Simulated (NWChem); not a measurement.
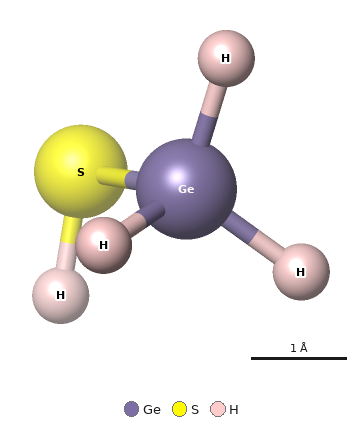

**Figure 1.** The input geometry (ball-and-stick view, seen at a tilt). Sticks mark near contacts. Bond lengths as drawn: Ge–H 1.49 to 1.50 Å, Ge–S 2.19 Å and H–S 1.33 Å.

Run report: GeH₄S, energy and gradient calculation

- system: GeH₄S (Ge(SH)H3)
- method: PBE0/def2-SVP, RKS (NWChem 7.3.0)

The geometry comes from this level: GFN2-xTB.

The input
```python
from ase import Atoms
from ase.calculators.nwchem import NWChem

molecule = Atoms('GeSHHHH', positions=[
    [0.201110, -0.010780, -0.503070],
    [0.260440, 0.021500, 1.690160],
    [-1.059390, 0.053950, 1.826060],
    [1.614000, -0.023310, -0.982370],
    [-0.508420, 1.199120, -1.038330],
    [-0.507750, -1.240490, -0.992450],
])

calc = NWChem(
    label='geh4s',
    theory='dft',
    memory='2200 mb',
    basis='def2-SVP',
    basispar='spherical bse',
    dft={'xc': 'pbe0', 'mult': '1', 'grid': 'xfine', 'convergence': 'energy 1e-08', 'iterations': '100', 'mulliken': None},
)
molecule.calc = calc

forces = molecule.get_forces()
print(f"energy = {molecule.get_potential_energy():.6f} eV")
print("forces (eV/A):")
for s, f in zip(molecule.symbols, forces):
    print(f"{s:2s} {f[0]:10.5f} {f[1]:10.5f} {f[2]:10.5f}")
print("dipole (e A):", molecule.get_dipole_moment().round(4))
```

File geh4s.nwi
```
title "geh4s"

permanent_dir geh4s

scratch_dir geh4s

start geh4s

geometry units angstrom nocenter noautosym noautoz
  Ge 2.0111000000000001e-01 -1.0780000000000000e-02 -5.0307000000000002e-01
  S  2.6044000000000000e-01 2.1499999999999998e-02 1.6901600000000001e+00
  H  -1.0593900000000001e+00 5.3949999999999998e-02 1.8260600000000000e+00
  H  1.6140000000000001e+00 -2.3310000000000001e-02 -9.8236999999999997e-01
  H  -5.0841999999999998e-01 1.1991200000000000e+00 -1.0383300000000000e+00
  H  -5.0775000000000003e-01 -1.2404900000000001e+00 -9.9245000000000005e-01
end

memory 2200 mb

basis spherical bse noprint
   * library def2-SVP
end

dft
  xc pbe0
  mult 1
  grid xfine
  convergence energy 1e-08
  iterations 100
  mulliken
end

task dft gradient
```

Run on 1 thread of AMD EPYC (Zen 5), 16 GiB of memory available, shared host.

Run as:
```bash
export ASE_NWCHEM_COMMAND="nwchem PREFIX.nwi > PREFIX.nwo"
python run.py
```

Output
```
energy = -67397.570908 eV
forces (eV/A):
Ge   -0.20697   -0.02016    0.05363
S     0.72207    0.00715    0.47925
H    -0.65681    0.01322    0.07837
H     0.81566    0.00144   -0.16738
H    -0.33316    0.61156   -0.22538
H    -0.34077   -0.61321   -0.21849
dipole (e A): [-0.1879  0.0035 -0.1947]
```

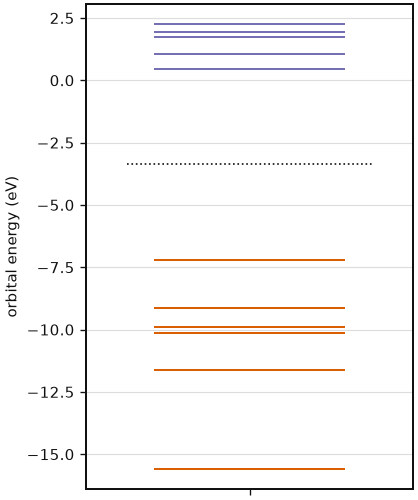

**Figure 2.** Orbital energies near the frontier; the dotted line parts filled from empty levels, and levels within 0.02 eV of each other stand side by side. Highest filled −7.21 eV, lowest empty 0.48 eV, 7.69 eV apart.

Results in brief

- outcome: converged
- total energy: −2476.815067 hartree
- basis functions: 70
- largest force: 0.867 eV/Å
- HOMO: −7.21 eV
- LUMO: 0.48 eV
- dipole moment: 1.30 D
- wall time: 11 s
- peak memory: 0.14 GiB
